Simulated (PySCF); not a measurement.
# C₆H₈AsN: a tour of settings

Which settings matter for C₆H₈AsN (`[AsH2]Cc1ccncc1`)?

Computed with PySCF 2.14.0, with density-fitted response routines of our own, on a single molecule, in the gas phase or a continuum. Atoms count from 0, in the outputs and in this text.

## Step 1: Starting geometry

16 atoms, charge 0, multiplicity 1; geometry from: GFN2-xTB.

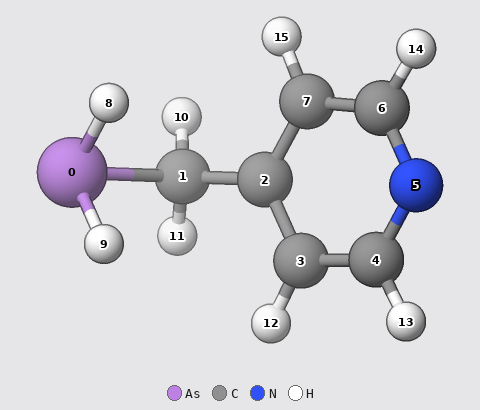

As it starts; arsenic purple, carbon grey, nitrogen blue, hydrogen white, atoms numbered.

## Step 2: Shielding tensors: PBE0/pcSseg-1

What the job is given:

```
{"job": {"kind": "nmr", "xc": "PBE0", "basis": "pcSseg-1"}, "charge": 0, "multiplicity": 1}
As     2.847013    -0.163796     0.465726
C      1.454032    -0.460450    -0.941162
C      0.097605    -0.147738    -0.431450
C     -0.431245     1.137495    -0.519469
C     -1.683078     1.386107     0.015384
N     -2.418113     0.465089     0.615847
C     -1.919084    -0.756569     0.702413
C     -0.679353    -1.114167     0.202344
H      2.062104    -0.846384     1.547947
H      2.277485     1.150572     0.914513
H      1.527822    -1.504960    -1.255602
H      1.712608     0.174382    -1.792975
H      0.130902     1.926662    -1.000758
H     -2.123073     2.373972    -0.035089
H     -2.547645    -1.482986     1.201615
H     -0.315581    -2.128285     0.299306
```

Method: GIAO PBE0/pcSseg-1 NMR shielding, non-relativistic, gas phase.

Launch:

```bash
OMP_NUM_THREADS=1 python probes_run.py task.json out
```

This one command runs all jobs of the session in turn.

The program printed:

```text
coarse grid: 63312 points
cycle   1  E = -2523.1344058921  dE =  4.482e-01  |g| = 7.460e-01  |ddm| = 3.921e+00
cycle   2  E = -2523.1292966092  dE =  5.109e-03  |g| = 6.206e-01  |ddm| = 9.742e-01
cycle   3  E = -2523.1749076329  dE = -4.561e-02  |g| = 1.576e-01  |ddm| = 6.278e-01
cycle   4  E = -2523.1792775947  dE = -4.370e-03  |g| = 5.987e-02  |ddm| = 1.754e-01
cycle   5  E = -2523.1799660013  dE = -6.884e-04  |g| = 1.463e-02  |ddm| = 7.031e-02
cycle   6  E = -2523.1800228739  dE = -5.687e-05  |g| = 4.693e-03  |ddm| = 2.043e-02
cycle   7  E = -2523.1800282489  dE = -5.375e-06  |g| = 9.213e-04  |ddm| = 4.935e-03
final grid: 134296 points
cycle   8  E = -2523.1800412415  dE =  6.170e-08  |g| = 1.257e-03  |ddm| = 3.896e-03
cycle   9  E = -2523.1800408113  dE =  4.303e-07  |g| = 1.849e-03  |ddm| = 3.024e-03
cycle  10  E = -2523.1800416203  dE = -8.091e-07  |g| = 2.351e-04  |ddm| = 1.773e-03
cycle  11  E = -2523.1800416354  dE = -1.505e-08  |g| = 3.887e-05  |ddm| = 2.879e-04
cycle  12  E = -2523.1800416357  dE = -3.288e-10  |g| = 1.382e-05  |ddm| = 5.379e-05
converged SCF energy = -2523.1800416357

GIAO shielding tensors (ppm)
atom      isotropic    diamagn.    paramagn.     s11        s22        s33       span
  0 As    1510.661    2875.622   -1364.961   1294.588   1347.646   1889.750    595.161
  1 C      157.027     246.113     -89.086    139.714    150.835    180.533     40.820
  2 C       24.613     261.124    -236.512    -69.913    -34.423    178.175    248.088
  3 C       60.831     255.213    -194.382    -43.543     60.949    165.088    208.631
  4 C       30.561     250.776    -220.215    -78.617     25.632    144.669    223.286
  5 N      -83.462     331.884    -415.346   -398.346   -163.174    311.135    709.481
  6 C       30.583     250.781    -220.197    -78.582     25.648    144.684    223.266
  7 C       60.825     255.215    -194.390    -43.579     60.910    165.144    208.722
  8 H       28.535      29.725      -1.191     21.600     26.474     37.530     15.929
  9 H       28.540      29.721      -1.181     21.604     26.491     37.525     15.921
 10 H       28.978      30.279      -1.301     24.723     27.371     34.840     10.116
 11 H       28.976      30.278      -1.302     24.711     27.378     34.838     10.126
 12 H       24.531      33.786      -9.255     21.518     21.951     30.124      8.606
 13 H       22.858      29.307      -6.449     18.920     22.379     27.276      8.356
 14 H       22.859      29.311      -6.452     18.921     22.378     27.278      8.357
 15 H       24.532      33.795      -9.263     21.519     21.948     30.129      8.610
```

Run time: 30 s. Hardware: 1 thread of Intel Xeon 6975P-C, shared host; peak memory 0.95 GiB.

The references, computed at this level on geometries of the same kind, shield at (ppm): ¹H TMS 31.72, ¹³C TMS 186.9, ¹⁵N NH3 267.7, ⁷⁵As AsH3 1989. Their shielding less the atom's gives the shift. The references are single molecules in the gas phase, so shifts against H2O, NH3, PH3, H3PO4 or CFCl3 are not on the usual liquid scales and can be off by tens of ppm. Shifts against hydride references such as AlH4− lie on their own scale. Atoms listed in one row are averaged.

```tsv
atoms	environment	σ (ppm)	δ (ppm)
C2	substituted aromatic carbon	24.6	162.3
C4, C6	aromatic CH next to a ring nitrogen	30.6	156.4
C3, C7	aromatic CH	60.8	126.1
C1	sp3 CH2 bonded to As, on an aromatic ring	157.0	29.9
H13, H14	hydrogen on an aromatic CH next to a ring nitrogen	22.86	8.86
H12, H15	hydrogen on an aromatic CH	24.53	7.19
H8, H9	hydrogen on an arsenic bonded to C	28.54	3.18
H10, H11	hydrogen on an sp3 CH2 bonded to As, on an aromatic ring	28.98	2.74
As0	arsenic bonded to C, 2 H	1511	478
N5	pyridine-type ring nitrogen	-83.5	351.2
```

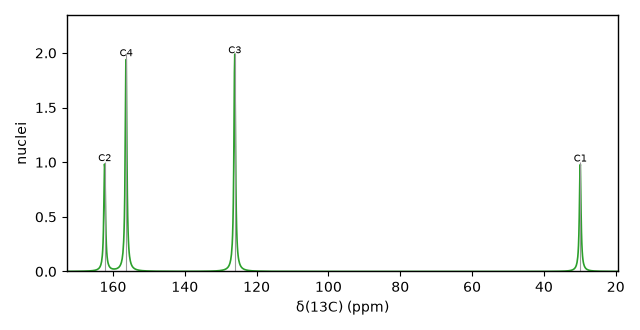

¹³C lines at the computed shifts, without couplings. Lines are broadened to a width of 0.53 ppm (Lorentzian).

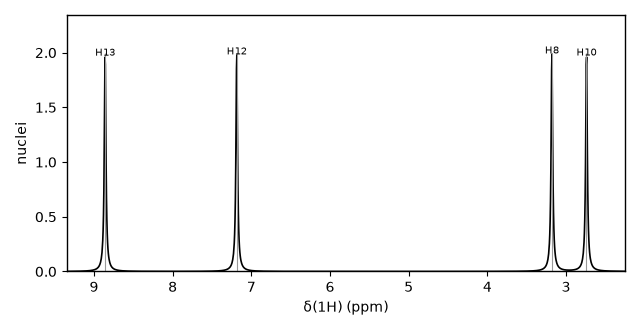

¹H lines at the computed shifts, without couplings. Lines are broadened to a width of 0.02 ppm (Lorentzian).

The run also stored atomic charges by several schemes (e):

```tsv
atoms	Mulliken	IAO	Hirshfeld	ESP fit
As0	0.00	0.23	0.14	-0.21
C1	-0.25	-0.43	-0.11	-0.08
C2	-0.18	0.04	0.01	0.55
C3, C7	-0.13	-0.20	-0.06	-0.85
C4, C6	0.17	-0.01	0.01	0.66
N5	-0.42	-0.29	-0.17	-0.78
```

Hirshfeld charges:

As0 0.14; C1 -0.11; C2 0.01; C3 -0.06; C4 0.01; N5 -0.17; C6 0.01; C7 -0.06; H8 -0.03; H9 -0.03; H10 0.05; H11 0.05; H12 0.05; H13 0.05; H14 0.05; H15 0.05

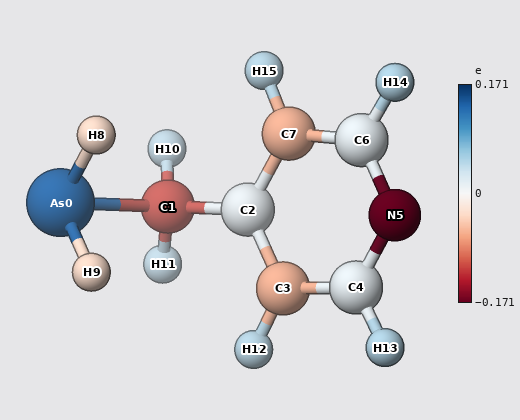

Hirshfeld charges, as colours on the atoms.

Mayer bond orders: As0–C1 0.97, C1–C2 1.05, C2–C3 1.37, C3–C4 1.41, C4–N5 1.48, N5–C6 1.48, C6–C7 1.41, C7–C2 1.37.

Ring of atoms C2, C3, C4, N5, C6, C7: NICS(0) -7.2, NICS(1) -10.7, NICS(1)zz -26.8 ppm (means of both faces).

The fields below are evaluated on a grid from the run's orbitals.

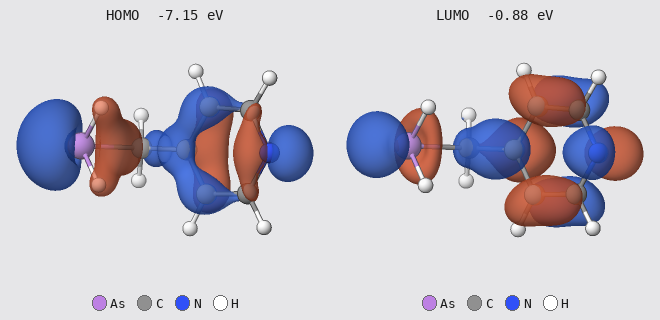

PBE0/pcSseg-1 orbitals near the gap, drawn at the value that encloses 70 % of each; the two colours are the two signs.

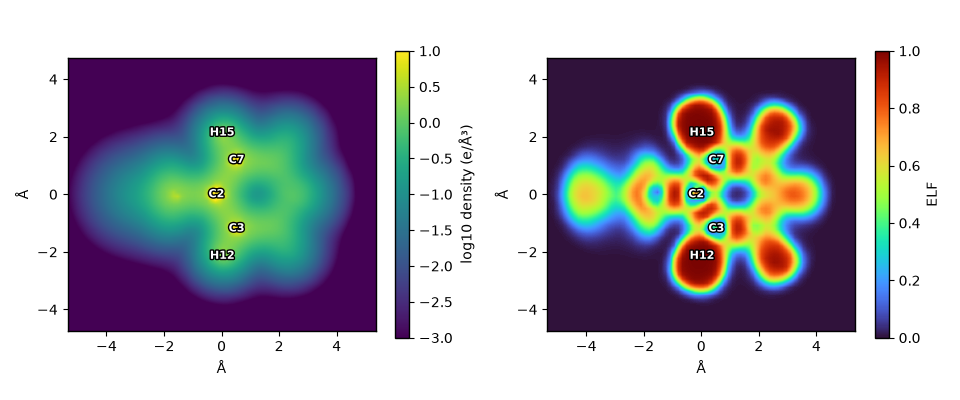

Density (left) and ELF (right) in a plane through or near 5 of the atoms.

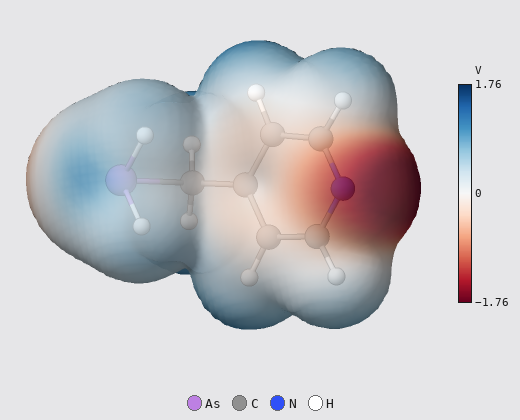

The potential that a unit positive charge feels on the 0.002 e/bohr³ surface, from -1.76 V near N5 to 1.10 V near H11.

## Step 3: Excited states and response: PBE0/def2-SVPD

The job, as its differences from that of step 2:

```diff
@@ -1,2 +1,2 @@
-{"job": {"kind": "nmr", "xc": "PBE0", "basis": "pcSseg-1"}, "charge": 0, "multiplicity": 1}
+{"job": {"kind": "uv", "xc": "PBE0", "basis": "def2-SVPD", "nstates": 6, "ntriplets": 2}, "charge": 0, "multiplicity": 1}
 As     2.847013    -0.163796     0.465726
```

With the program's defaults for keys left out, this is: TDDFT PBE0/def2-SVPD, vertical, gas phase, core orbitals frozen in the response.

The program printed:

```text
coarse grid: 63312 points
cycle   1  E = -2522.9533710823  dE =  4.754e-01  |g| = 3.634e-01  |ddm| = 9.541e+00
cycle   2  E = -2522.9480113135  dE =  5.360e-03  |g| = 4.079e-01  |ddm| = 4.625e+00
cycle   3  E = -2522.9842718591  dE = -3.626e-02  |g| = 8.323e-02  |ddm| = 3.202e+00
cycle   4  E = -2522.9854765657  dE = -1.205e-03  |g| = 3.729e-02  |ddm| = 5.314e-01
cycle   5  E = -2522.9857820530  dE = -3.055e-04  |g| = 1.204e-02  |ddm| = 2.314e-01
cycle   6  E = -2522.9858216684  dE = -3.962e-05  |g| = 4.172e-03  |ddm| = 4.332e-02
cycle   7  E = -2522.9858260525  dE = -4.384e-06  |g| = 4.267e-04  |ddm| = 1.121e-02
final grid: 134296 points
cycle   8  E = -2522.9858346631  dE = -1.360e-07  |g| = 5.583e-04  |ddm| = 1.994e-02
cycle   9  E = -2522.9858345950  dE =  6.814e-08  |g| = 7.738e-04  |ddm| = 2.795e-03
cycle  10  E = -2522.9858347419  dE = -1.469e-07  |g| = 8.922e-05  |ddm| = 1.571e-03
cycle  11  E = -2522.9858347441  dE = -2.237e-09  |g| = 2.502e-05  |ddm| = 3.417e-04
cycle  12  E = -2522.9858347442  dE = -1.319e-10  |g| = 8.832e-06  |ddm| = 1.696e-04
converged SCF energy = -2522.9858347442

Static polarisability (au): isotropic 106.611, principal 80.247 103.877 135.707

Singlet excitations
state   eV       nm        f      main configurations
  1   4.8309    256.6   0.01030   H-1->L 0.80, H->L 0.16
  2   5.0965    243.3   0.00000   H-1->L+1 0.79, H->L+1 0.20
  3   5.3704    230.9   0.00749   H-2->L 0.44, H->L+1 0.39, H-1->L+1 0.13
  4   5.4132    229.0   0.22489   H->L 0.78, H-1->L 0.16
  5   6.1221    202.5   0.05932   H-2->L 0.41, H->L+1 0.39
  6   6.2212    199.3   0.05082   H->L+2 0.94

Triplet excitations (Tamm-Dancoff, eV): 4.0708 4.1870
```

It took 40 s on 1 thread of Intel Xeon 6975P-C, shared host; peak memory 0.98 GiB.

The orbitals next to the gap, with their largest atomic shares:

```tsv
orbital	eV	atoms
HOMO−3	-8.52	As0 30 %, C2 12 %, N5 12 %
HOMO−2	-7.66	C3 20 %, C7 20 %, C4 20 %
HOMO−1	-7.33	N5 56 %, C6 10 %, C4 10 %
HOMO	-7.12	As0 40 %, N5 13 %, C2 10 %
LUMO	-0.94	C2 21 %, N5 17 %, As0 14 %
LUMO+1	-0.50	C4 18 %, C6 18 %, C3 17 %
LUMO+2	0.16	As0 36 %, C1 14 %, H11 7 %
```

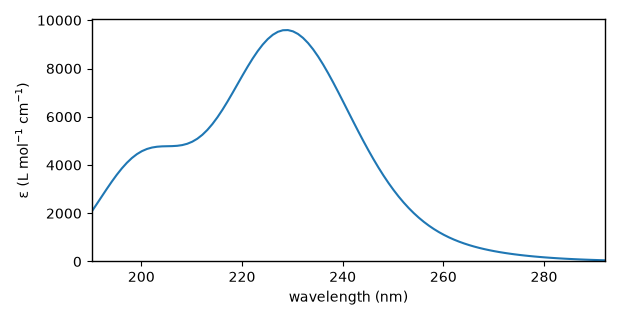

Absorption spectrum: each of the 6 states is a Gaussian band of 0.4 eV half-width at 1/e. Beyond the last state computed it falls off for lack of states.

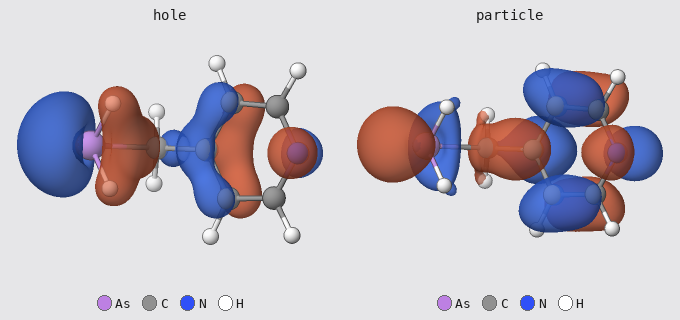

Leading natural transition orbitals of singlet state 4: the electron leaves the hole (left) for the particle orbital (right).

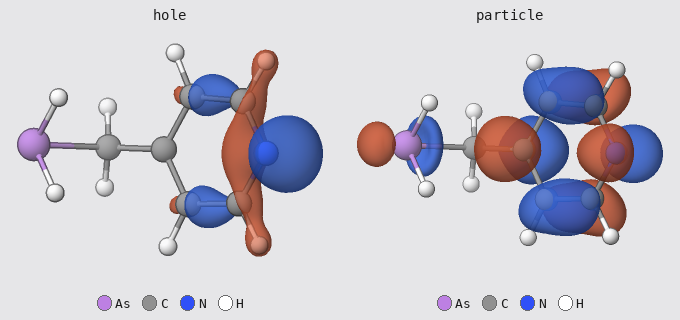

Leading natural transition orbitals of singlet state 1: the electron leaves the hole (left) for the particle orbital (right).

Ground-state properties from the same run:

```tsv
property	computed
dipole moment (D)	2.23
polarisability (Å³)	15.80
HOMO–LUMO gap (eV)	6.18
−ε(HOMO) (eV)	7.12
```

[end of part 1 of 2]
